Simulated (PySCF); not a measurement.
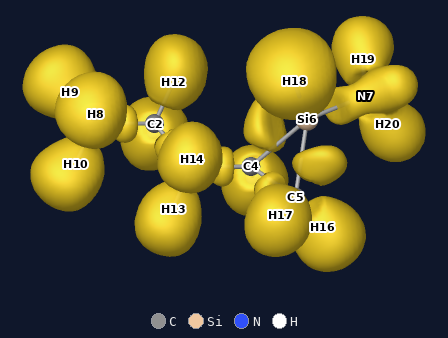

Figure 1: C5H13NSi. Isosurface of the ELF at 0.8 (yellow), seen at a tilt. Core shells and regions of very low density are left out.

Geometry: GFN2-xTB.

Level of theory: PBE0/pcSseg-1, SCF density, gas phase, non-relativistic in PySCF.

```xyz
20

C    -3.0218    0.5432   -0.5569
C    -1.5875    0.0917   -0.8032
C    -0.8624   -0.2476    0.4971
C     0.5682   -0.6715    0.2549
C     1.5097   -0.6781    1.4855
Si    2.0017    0.5552    0.1604
N     3.4709    0.2952   -0.7014
H    -3.0394    1.4327    0.0694
H    -3.5186    0.7748   -1.4964
H    -3.5863   -0.2388   -0.0530
H    -1.5897   -0.7865   -1.4535
H    -1.0356    0.8824   -1.3176
H    -1.4036   -1.0497    1.0109
H    -0.8727    0.6276    1.1512
H     0.6186   -1.5840   -0.3354
H     2.0743   -1.5862    1.6502
H     1.0580   -0.3330    2.4052
H     1.7631    1.9780    0.2983
H     3.5243    0.6053   -1.6583
H     3.9235   -0.6000   -0.6105
```

Where are the electrons localised?

At this value the surface marks out four regions between bonded C–C atoms (shared pairs), eleven regions around hydrogen nuclei, two regions on Si in which the atom's valence shell and bonds are merged and one joined region spread over several atoms (H, N), in which their bonds and any lone pairs are merged.

Values along some short contacts:
C–C (1.51 Å): the ELF peaks at about 0.95 between the atoms: a covalent bond. Si–N (1.72 Å): the ELF peaks at about 0.90 between the atoms (a polar covalent bond).

Cost: the PBE0/pcSseg-1 NMR shielding run behind this (20 atoms in its input) took 29 s of wall time on one thread of Arm Neoverse V2, with a peak memory of 0.85 GiB. The host was shared, so the time is rough.
